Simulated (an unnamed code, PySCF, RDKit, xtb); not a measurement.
# Solving SeF6, step by step, part 2 of 2

Task: start from the formula SeF6, draw up candidate structures, narrow them down in stages, and characterise the one that lies lowest at 298.15 K.

xtb, the unnamed code and PySCF; isolated molecules. Earlier steps stand in the parts before.

## 12. Free energies and the winner

Energies in kcal/mol from c440; G adds the thermal terms to the PBE-D3(BJ)/def2-SVP energy. The columns left of the relaxed level are at the tight-binding geometries.

| label | SMILES | spin | r2SCAN-D4/def2-SVP | PBE-D3(BJ)/def2-SVP | HF/def2-SVP | MP2/def2-SVP | G | share at equilibrium | T1 |
| --- | --- | --- | --- | --- | --- | --- | --- | --- | --- |
| c440 | F[Se](F)(F)(F)(F)F | singlet | 0.0 | 0.0 | 0.0 | 0.0 | 0.0 | 100.0 % | 0.011 |
| c440t | F[Se](F)(F)(F)(F)F | triplet | 131.5 | 83.8 | 139.1 | 166.9 | 74.5 | < 0.1 % | 0.027 |

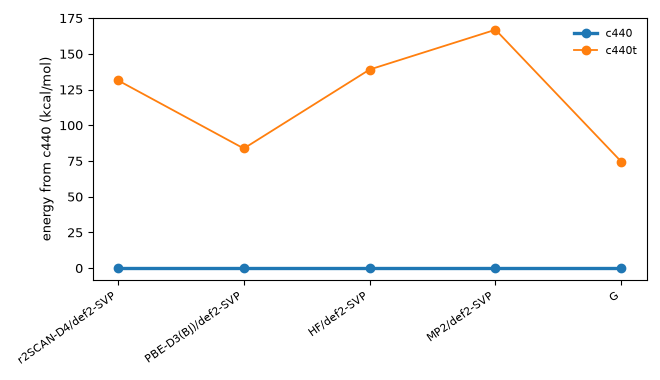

The finalists at each level, measured from c440.

Lowest found: c440, `F[Se](F)(F)(F)(F)F`, a singlet of point group Oh. Bond lengths: F1–Se7 1.735 Å, F2–Se7 1.735 Å, F3–Se7 1.735 Å, F4–Se7 1.735 Å, F5–Se7 1.735 Å, F6–Se7 1.735 Å. Some angles: F1–Se7–F2 180.0°, F1–Se7–F3 90.0°, F1–Se7–F4 90.0°, F1–Se7–F5 90.0°, F1–Se7–F6 90.0°, F2–Se7–F3 90.0°, F2–Se7–F4 90.0°, F2–Se7–F5 90.0°, F2–Se7–F6 90.0°, F3–Se7–F4 90.0°.

```xyz
7

F     2.1030    0.6611    0.0238
F    -0.6138   -1.4490    0.4788
F    -0.0119    0.7975    1.2603
F     1.5145   -1.0848    1.6442
F     1.5011   -1.5856   -0.7577
F    -0.0252    0.2968   -1.1417
Se    0.7446   -0.3940    0.2513
```

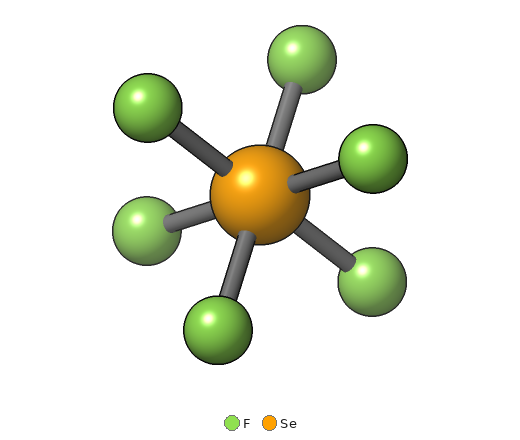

The lowest structure found, seen from a chosen angle (fluorine green, selenium orange).

## 13. Density, orbitals and dipole (PBE0/def2-SVPD)

input.yaml reads:

```yaml
crystal:
  periodic: [false, false, false]
  atoms:
    - {symbol: F, position_ang: [2.103012, 0.661067, 0.023846]}
    - {symbol: F, position_ang: [-0.613801, -1.449036, 0.478821]}
    - {symbol: F, position_ang: [-0.011881, 0.797550, 1.260289]}
    - {symbol: F, position_ang: [1.514452, -1.084835, 1.644236]}
    - {symbol: F, position_ang: [1.501094, -1.585560, -0.757706]}
    - {symbol: F, position_ang: [-0.025175, 0.296780, -1.141675]}
    - {symbol: Se, position_ang: [0.744618, -0.394008, 0.251302]}
basis:
  gaussian: {orbitals: def2-SVPD}
hamiltonian: {xc: pbe0}
output: {forces: true, orbitals: {seedname: orbitals}}
```

Run with:

```console
$ dft run input.yaml --threads 2 --pin off --max-ram 4350MiB --events-out events.jsonl --progress --plain --runs-dir runs
```

Log, cut to the lines that bear on the results:

```text
Warning: RAYON_NUM_THREADS=2 ignored (pool sized by the plan → 2); use --threads N
Functional definition: PBE0
  name "PBE0"
[...]
1584 factors; their error is unknown
[...]
mean field -81605.52752466 eV, -2998.9478223181 hartree, gradient 2.3e-5 eV, S^2 0.000000; 0 other end points of the search recorded, 0 dependent functions left out
[...]
reference -81605.52757537 eV, -2998.9478241817 hartree; 44, 44 occupied and 135, 135 virtual orbitals, 1584 factors
Total energy: -81605.52757537 eV, -2998.9478241817 hartree
Atom 0 at     2.103012     0.661067     0.023846 Å, force    -0.588685    -0.457373     0.098452 eV/Å
Atom 1 at    -0.613801    -1.449036     0.478821 Å, force     0.588796     0.457149    -0.098727 eV/Å
Atom 2 at    -0.011881     0.797550     1.260289 Å, force     0.327923    -0.516448    -0.437257 eV/Å
Atom 3 at     1.514452    -1.084835     1.644236 Å, force    -0.333736     0.299480    -0.603620 eV/Å
Atom 4 at     1.501094    -1.585560    -0.757706 Å, force    -0.327809     0.516403     0.437347 eV/Å
Atom 5 at    -0.025175     0.296780    -1.141675 Å, force     0.333558    -0.299315     0.603804 eV/Å
Atom 6 at     0.744618    -0.394008     0.251302 Å, force    -0.000047     0.000104     0.000001 eV/Å
Dipole moment:     0.000003    -0.000006     0.000000 e Å
```

It took 14 s on 2 threads of Intel Xeon at 2.50GHz (Skylake/Cascade Lake), shared host; peak memory 0.66 GiB.

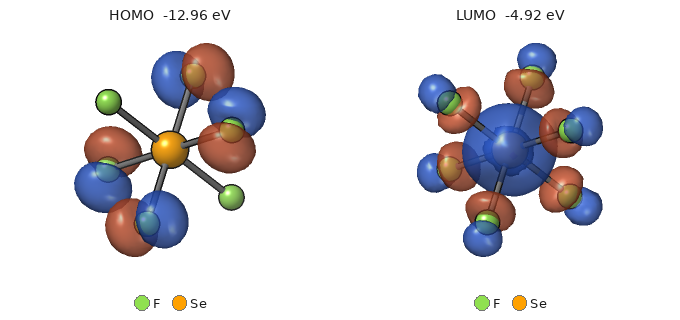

Frontier orbitals of this run, surfaces at ±0.2 Å^-3/2.

## 14. Frequencies after a tight-binding relaxation (GFN2-xTB)

start.xyz reads:

```xyz
7
c440
F      2.103012     0.661067     0.023846
F     -0.613801    -1.449036     0.478821
F     -0.011881     0.797550     1.260289
F      1.514452    -1.084835     1.644236
F      1.501094    -1.585560    -0.757706
F     -0.025175     0.296780    -1.141675
Se     0.744618    -0.394008     0.251302
```

Run with:

```console
$ xtb start.xyz --gfn 2 --ohess tight
```

Log, cut to the lines that bear on the results:

```text
* xtb version 6.7.1
[...]
          :  # basis functions                  34          :
[...]
          :  # electrons                        48          :
[...]
          :  Hamiltonian                  GFN2-xTB          :
[...]
          :  net charge                          0          :
          :  unpaired electrons                  0          :
[...]
   *** convergence criteria satisfied after 11 iterations ***
[...]
   *** GEOMETRY OPTIMIZATION CONVERGED AFTER 4 ITERATIONS ***
[...]
   *** convergence criteria satisfied after 3 iterations ***
[...]
         ::                     SUMMARY                     ::
         :::::::::::::::::::::::::::::::::::::::::::::::::::::
         :: total energy             -31.532063421045 Eh    ::
         :: gradient norm              0.000364812947 Eh/a0 ::
         :: HOMO-LUMO gap              8.068491764334 eV    ::
         ::.................................................::
         :: SCC energy               -31.547335516689 Eh    ::
         :: -> isotropic ES            0.123660762256 Eh    ::
         :: -> anisotropic ES         -0.000838793559 Eh    ::
         :: -> anisotropic XC         -0.024112589413 Eh    ::
         :: -> dispersion             -0.004496113362 Eh    ::
         :: repulsion energy           0.015272095643 Eh    ::
         :: add. restraining           0.000000000000 Eh    ::
         :: total charge              -0.000000000000 e     ::
         :::::::::::::::::::::::::::::::::::::::::::::::::::::
[...]
        24        2.0000           -0.5844932             -15.9049 (HOMO)
        25                         -0.2879816              -7.8364 (LUMO)
[...]
     #   Z          covCN         q      C6AA      α(0)
     1   9 F        0.783    -0.203    11.267     3.965
     2   9 F        0.783    -0.203    11.267     3.965
     3   9 F        0.783    -0.203    11.267     3.965
     4   9 F        0.783    -0.203    11.267     3.965
     5   9 F        0.783    -0.203    11.267     3.965
     6   9 F        0.783    -0.203    11.267     3.965
     7  34 Se       4.698     1.218   199.047    24.583
[...]
          | TOTAL ENERGY              -31.532063421045 Eh   |
          | TOTAL ENTHALPY            -31.510678566257 Eh   |
          | TOTAL FREE ENERGY         -31.550031602566 Eh   |
          | GRADIENT NORM               0.000364812306 Eh/α |
[...]
```

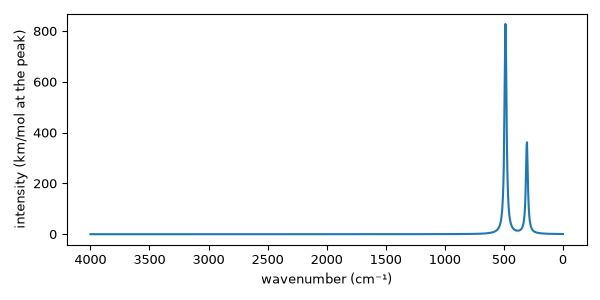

Harmonic infrared spectrum, unscaled, lines broadened by 10 cm⁻¹.

## 15. Electronic excitations (TD-PBE0/def2-SVPD)

An in-house driver calls PySCF's response routines at TD-PBE0/def2-SVPD; it has no typed input.

Log:

```text
coarse grid: 39136 points
cycle   1  E = -2998.6570879170  dE =  3.740e-01  |g| = 1.279e+00  |ddm| = 3.450e+00
cycle   2  E = -2998.2463624758  dE =  4.107e-01  |g| = 2.125e+00  |ddm| = 3.399e+00
cycle   3  E = -2998.9473879433  dE = -7.010e-01  |g| = 4.797e-02  |ddm| = 1.985e+00
cycle   4  E = -2998.9477607961  dE = -3.729e-04  |g| = 2.544e-02  |ddm| = 8.195e-02
cycle   5  E = -2998.9478642702  dE = -1.035e-04  |g| = 2.964e-03  |ddm| = 1.961e-02
cycle   6  E = -2998.9478654212  dE = -1.151e-06  |g| = 4.670e-04  |ddm| = 1.966e-03
final grid: 82704 points
cycle   7  E = -2998.9477743345  dE = -2.577e-07  |g| = 3.888e-04  |ddm| = 2.847e-03
cycle   8  E = -2998.9477743333  dE =  1.260e-09  |g| = 3.735e-04  |ddm| = 5.568e-04
cycle   9  E = -2998.9477743460  dE = -1.274e-08  |g| = 8.711e-05  |ddm| = 3.395e-04
cycle  10  E = -2998.9477743472  dE = -1.196e-09  |g| = 1.746e-05  |ddm| = 7.681e-05
cycle  11  E = -2998.9477743472  dE = -4.820e-11  |g| = 9.476e-06  |ddm| = 2.006e-05
converged SCF energy = -2998.9477743472

Static polarisability (au): isotropic 37.171, principal 37.171 37.172 37.172

Singlet excitations
state   eV       nm        f      main configurations
  1   6.0910    203.6   0.00000   H->L 0.99
  2   6.0911    203.5   0.00000   H-2->L 0.78, H-1->L 0.21
  3   6.0912    203.5   0.00000   H-1->L 0.78, H-2->L 0.21
  4   6.8268    181.6   0.00000   H-3->L 0.97
  5   6.8268    181.6   0.00000   H-4->L 0.97
  6   6.8271    181.6   0.00000   H-5->L 0.98
  7   7.1794    172.7   0.05274   H-6->L 0.98
  8   7.1794    172.7   0.05274   H-7->L 0.92

Triplet excitations (Tamm-Dancoff, eV): 5.6241 5.6242 5.6243
```

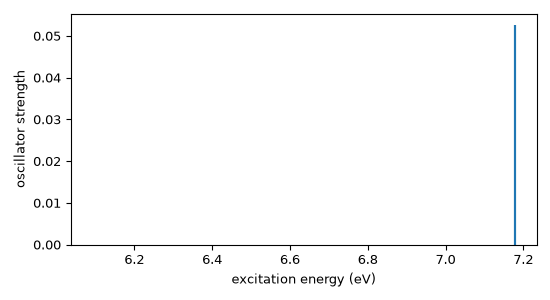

Vertical excitations as sticks.

The roots found:

| excited state | energy (eV) | strength |
| --- | --- | --- |
| 1 | 6.091 | 0.0000 |
| 2 | 6.091 | 0.0000 |
| 3 | 6.091 | 0.0000 |
| 4 | 6.827 | 0.0000 |
| 5 | 6.827 | 0.0000 |
| 6 | 6.827 | 0.0000 |
| 7 | 7.179 | 0.0527 |
| 8 | 7.179 | 0.0527 |

## 16. NMR shieldings (GIAO PBE0/pcSseg-1)

An in-house driver calls PySCF's response routines at GIAO PBE0/pcSseg-1; it has no typed input.

Log:

```text
coarse grid: 39136 points
cycle   1  E = -2999.0041576593  dE =  3.389e-01  |g| = 1.637e+00  |ddm| = 3.069e+00
cycle   2  E = -2998.4753905309  dE =  5.288e-01  |g| = 2.557e+00  |ddm| = 2.970e+00
cycle   3  E = -2999.3605032213  dE = -8.851e-01  |g| = 7.991e-02  |ddm| = 1.803e+00
cycle   4  E = -2999.3611364923  dE = -6.333e-04  |g| = 4.159e-02  |ddm| = 4.859e-02
cycle   5  E = -2999.3613182177  dE = -1.817e-04  |g| = 2.628e-03  |ddm| = 1.625e-02
cycle   6  E = -2999.3613187922  dE = -5.744e-07  |g| = 4.597e-04  |ddm| = 1.367e-03
final grid: 82704 points
cycle   7  E = -2999.3612255453  dE = -1.851e-07  |g| = 2.980e-04  |ddm| = 1.188e-03
cycle   8  E = -2999.3612255472  dE = -1.889e-09  |g| = 2.412e-04  |ddm| = 4.002e-04
cycle   9  E = -2999.3612255560  dE = -8.866e-09  |g| = 1.053e-04  |ddm| = 2.542e-04
cycle  10  E = -2999.3612255573  dE = -1.298e-09  |g| = 7.144e-06  |ddm| = 5.750e-05
cycle  11  E = -2999.3612255573  dE =  9.095e-13  |g| = 8.241e-06  |ddm| = 9.051e-06
converged SCF energy = -2999.3612255573

GIAO shielding tensors (ppm)
atom      isotropic    diamagn.    paramagn.     s11        s22        s33       span
  0 F       25.730     468.827    -443.096   -147.901   -147.894    372.986    520.887
  1 F       25.729     470.437    -444.709   -147.903   -147.897    372.986    520.888
  2 F       25.728     470.796    -445.068   -147.908   -147.893    372.985    520.893
  3 F       25.737     467.844    -442.108   -147.888   -147.883    372.981    520.869
  4 F       25.734     468.467    -442.733   -147.916   -147.867    372.985    520.901
  5 F       25.730     471.416    -445.686   -147.908   -147.883    372.981    520.889
  6 Se     964.165    2980.584   -2016.419    964.147    964.168    964.181      0.035
```

Isotropic shieldings, averaged over atoms that the bond graph makes equivalent (absolute, not shifts; non-relativistic, which misses 10 ppm and more beside bromine and heavier atoms):

| atoms | shielding (ppm) |
| --- | --- |
| F1, F2, F3, F4, F5, F6 | 25.7 |
| Se7 | 964.2 |

## 17. The cation at the same geometry (PBE0/def2-SVPD)

Edit input.yaml of step 13 so:

```diff
@@ -11,4 +11,9 @@
 basis:
-  gaussian: {orbitals: def2-SVPD}
-hamiltonian: {xc: pbe0}
-output: {forces: true, orbitals: {seedname: orbitals}}
+  gaussian:
+    orbitals: def2-SVPD
+total_charge: 1
+magnetization:
+  spin_polarized: true
+  initial_magnetization: 1
+hamiltonian:
+  xc: pbe0
```

Run with:

```console
$ dft run input.yaml --threads 2 --pin off --max-ram 4350MiB --events-out events.jsonl --progress --plain --runs-dir runs
```

Log:

```text
Warning: RAYON_NUM_THREADS=2 ignored (pool sized by the plan → 2); use --threads N
Functional definition: PBE0
  name "PBE0"
  parameter a = 0.25
  parameter kappa = 0.804
  parameter beta = 0.06672455060314922
  exchange = (1 - a)*pbe_x(kappa = kappa, mu = beta*pi^2/3) + a*exact_x
  correlation = pbe_c(beta = beta)
1584 factors; their error is unknown
mean field evaluation 1: about -81579.6026 eV, gradient 5.8e1 eV
mean field evaluation 2: about -81564.0807 eV, gradient 9.5e1 eV
mean field evaluation 4: about -81589.6389 eV, gradient 8.7e0 eV
mean field evaluation 8: about -81589.8928 eV, gradient 2.4e-1 eV
mean field evaluation 16: about -81590.1776 eV, gradient 3.8e-2 eV
mean field evaluation 32: about -81590.1105 eV, gradient 3.5e0 eV
mean field evaluation 64: about -81590.1789 eV, gradient 3.2e-2 eV
mean field -81590.17886410 eV, -2998.3837694461 hartree, gradient 4.1e-6 eV, S^2 0.754499; 6 other end points of the search recorded, 0 dependent functions left out
reference -81590.17891580 eV, -2998.3837713462 hartree; 44, 43 occupied and 135, 136 virtual orbitals, 1584 factors
Total energy: -81590.17891580 eV, -2998.3837713462 hartree
```

It took 2.8 min on 2 threads of Intel Xeon at 2.50GHz (Skylake/Cascade Lake), shared host; peak memory 1.3 GiB.

Difference from the parent: 15.35 eV.

## 18. The anion at the same geometry (PBE0/def2-SVPD)

Edit input.yaml of step 17 so:

```diff
@@ -13,3 +13,3 @@
     orbitals: def2-SVPD
-total_charge: 1
+total_charge: -1
 magnetization:
@@ -18,2 +18,4 @@
 hamiltonian:
-  xc: pbe0
+  xc: {name: PBE0}
+scf:
+  lower_state_search: "off"
```

Run with:

```console
$ dft run input.yaml --threads 2 --pin off --max-ram 4350MiB --events-out events.jsonl --progress --plain --runs-dir runs
```

Log, cut to the lines that bear on the results:

```text
Warning: RAYON_NUM_THREADS=2 ignored (pool sized by the plan → 2); use --threads N
Functional definition: PBE0
  name "PBE0"
[...]
1584 factors; their error is unknown
[...]
mean field -81608.12859486 eV, -2999.0434098847 hartree, gradient 5.2e-7 eV, S^2 0.752322; 0 other end points of the search recorded, 0 dependent functions left out
reference -81608.12864017 eV, -2999.0434115500 hartree; 45, 44 occupied and 134, 135 virtual orbitals, 1584 factors
Total energy: -81608.12864017 eV, -2999.0434115500 hartree
Checks for a lower state left out: stability, starts, cluster_reference, orbital_swaps, neighbouring_geometries, increment
```

Run time: 12 s. Hardware: 2 threads of Intel Xeon at 2.50GHz (Skylake/Cascade Lake), shared host; peak memory 0.75 GiB.

Parent less the species with the added electron: 2.60 eV.

## 19. The triplet at the same geometry (PBE0/def2-SVPD)

Edit input.yaml of step 18 so:

```diff
@@ -11,11 +11,4 @@
 basis:
-  gaussian:
-    orbitals: def2-SVPD
-total_charge: -1
-magnetization:
-  spin_polarized: true
-  initial_magnetization: 1
-hamiltonian:
-  xc: {name: PBE0}
-scf:
-  lower_state_search: "off"
+  gaussian: {orbitals: def2-SVPD}
+magnetization: {spin_polarized: true, initial_magnetization: 2}
+hamiltonian: {xc: {name: PBE0}}
```

Run with:

```console
$ dft run input.yaml --threads 2 --pin off --max-ram 4350MiB --events-out events.jsonl --progress --plain --runs-dir runs
```

Log:

```text
Warning: RAYON_NUM_THREADS=2 ignored (pool sized by the plan → 2); use --threads N
Functional definition: PBE0
  name "PBE0"
  parameter a = 0.25
  parameter kappa = 0.804
  parameter beta = 0.06672455060314922
  exchange = (1 - a)*pbe_x(kappa = kappa, mu = beta*pi^2/3) + a*exact_x
  correlation = pbe_c(beta = beta)
1584 factors; their error is unknown
mean field evaluation 1: about -81593.3906 eV, gradient 4.4e1 eV
mean field evaluation 2: about -81586.5997 eV, gradient 6.7e1 eV
mean field evaluation 4: about -81599.3523 eV, gradient 4.3e0 eV
mean field evaluation 8: about -81599.4131 eV, gradient 2.1e-1 eV
mean field evaluation 16: about -81599.7027 eV, gradient 3.5e-1 eV
mean field evaluation 32: about -81599.6834 eV, gradient 5.0e-1 eV
mean field evaluation 64: about -81599.7032 eV, gradient 8.2e-3 eV
mean field -81599.70318507 eV, -2998.7337817858 hartree, gradient 4.8e-6 eV, S^2 2.007748; 6 other end points of the search recorded, 0 dependent functions left out
reference -81599.70323306 eV, -2998.7337835497 hartree; 45, 43 occupied and 134, 136 virtual orbitals, 1584 factors
Total energy: -81599.70323306 eV, -2998.7337835497 hartree
```

It took 3.2 min on 2 threads of Intel Xeon at 2.50GHz (Skylake/Cascade Lake), shared host; peak memory 1.3 GiB.

It lies 5.82 eV above the singlet.

## 20. Outcome

The summary covers parts 1 to 2.

```
                                                      quantity                                                                   value
                                        lowest structure found                                         F[Se](F)(F)(F)(F)F, singlet, Oh
                                                 next finalist                  F[Se](F)(F)(F)(F)F, triplet, 74.5 kcal/mol higher in G
                     share at equilibrium, among the finalists                                                                 100.0 %
                                                        funnel  11 starts, 6 minima at GFN2-xTB, 3 screening runs, 2 relaxed, 2 ranked
harmonic wavenumbers, lowest and highest (PBE-D3(BJ)/def2-SVP)                                                        243 and 744 cm⁻¹
                           rotational constants, same geometry                                                            0.07369 cm⁻¹
                                dipole moment (PBE0/def2-SVPD)                                                                  0.00 D
                                  HOMO energy (PBE0/def2-SVPD)                                                               -12.96 eV
                                  LUMO energy (PBE0/def2-SVPD)                                                                -4.92 eV
                                HOMO–LUMO gap (PBE0/def2-SVPD)                                                                 8.05 eV
                         lowest excitation (TD-PBE0/def2-SVPD)                                                     6.09 eV (f = 0.000)
           lowest triplet excitation, same level, Tamm-Dancoff                                                                 5.62 eV
                                    vertical ionisation energy                                                                15.35 eV
                                    vertical electron affinity                                                                 2.60 eV
                                 vertical triplet less singlet                                                                +5.82 eV
```

**Reading.** The lowest structure found is `F[Se](F)(F)(F)(F)F`. Among the finalists first place is clear (74.5 kcal/mol); structures outside the list aren't covered. r2SCAN-D4/def2-SVP, HF/def2-SVP and MP2/def2-SVP already put its bonding pattern lowest among the structures in one piece. Lowest found is not proven lowest: the search is finite, and each finalist counts with one conformer. Patterns outside the rules of the enumeration were met only by chance.
